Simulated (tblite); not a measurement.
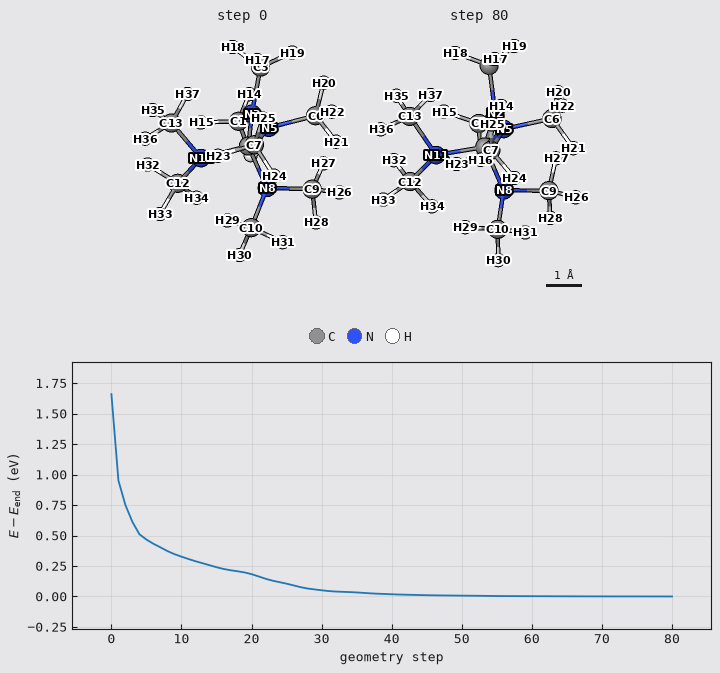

First and last geometry of a relaxation of C9H24N4, with the history of the run. Style: ball-and-stick. Shown at a tilt.

Theory: tblite 0.8.0, GFN2-xTB geometry optimisation, gas phase. 

Q: Read the history and describe the run.

A: It converged. The energy falls by 1.660 eV in 80 geometry steps. The largest move after the best rigid fit is that of an H atom, 0.69 Å. By element the largest moves are H 0.69 Å, C 0.31 Å, N 0.20 Å. Some distances before and after: C–N 1.397 → 1.465 Å, C–N 1.394 → 1.448 Å, C–H 1.145 → 1.094 Å, C–H 1.135 → 1.084 Å. Bond angles that change, for instance: N–C–H 119.9° → 110.4°, N–C–H 118.8° → 110.3°, C–N–C 124.5° → 116.5°. Among other motions, groups turn about C–N by about 25°, C–N by about 25°.

```csv
step,"E − E(0), eV"
0,0.0000
1,-0.7086
2,-0.9104
3,-1.0488
4,-1.1500
5,-1.1934
6,-1.2279
7,-1.2574
8,-1.2877
9,-1.3131
10,-1.3337
14,-1.4037
17,-1.4451
21,-1.4957
25,-1.5552
28,-1.5950
32,-1.6197
36,-1.6308
39,-1.6398
43,-1.6471
47,-1.6516
51,-1.6539
54,-1.6558
58,-1.6575
62,-1.6583
65,-1.6589
69,-1.6595
73,-1.6598
76,-1.6599
80,-1.6601
```

The GFN2-xTB geometry optimisation behind this (37 atoms in its input) needed 1.1 s of wall time on 2 threads of Intel Xeon Platinum 8488C, with a peak memory of 0.18 GiB. The host was shared, so the time is rough.
